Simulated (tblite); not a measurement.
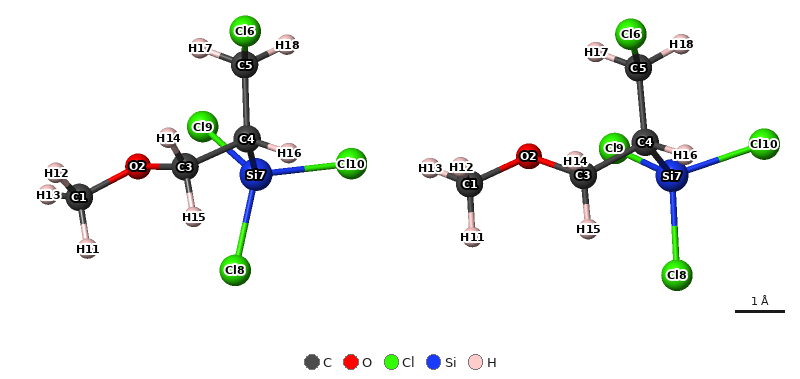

Two geometries of C4H8Cl4OSi, drawn at one scale. One is the start of a relaxation, the other its converged end. Style: ball-and-stick. Shown from a free direction.

Theory: tblite, GFN2-xTB geometry optimisation, gas phase. 

Which of the two is the end point?

The left one is the relaxed one. Cl8 moves most after the best rigid fit: 0.86 Å. Largest moves by element: Cl 0.86 Å, H 0.82 Å, C 0.42 Å, Si 0.33 Å, O 0.29 Å. Among the contacts that change: C4–Si7 1.868 → 1.927 Å, Si7–Cl8 2.048 → 2.013 Å, C1–O2 1.437 → 1.405 Å, C4–H16 1.117 → 1.093 Å. Among the angles between lasting bonds that change: C3–C4–Si7 113.7° → 107.7°, Si7–C4–H16 105.4° → 110.1°, C4–Si7–Cl10 110.4° → 105.9°. Among other motions, groups turn about C3–C4 by about 25°. After 118 geometry steps the energy has fallen by 4.81 kcal/mol. The run took 3.1 s on 1 thread of Arm Neoverse N1, with other jobs on the host.
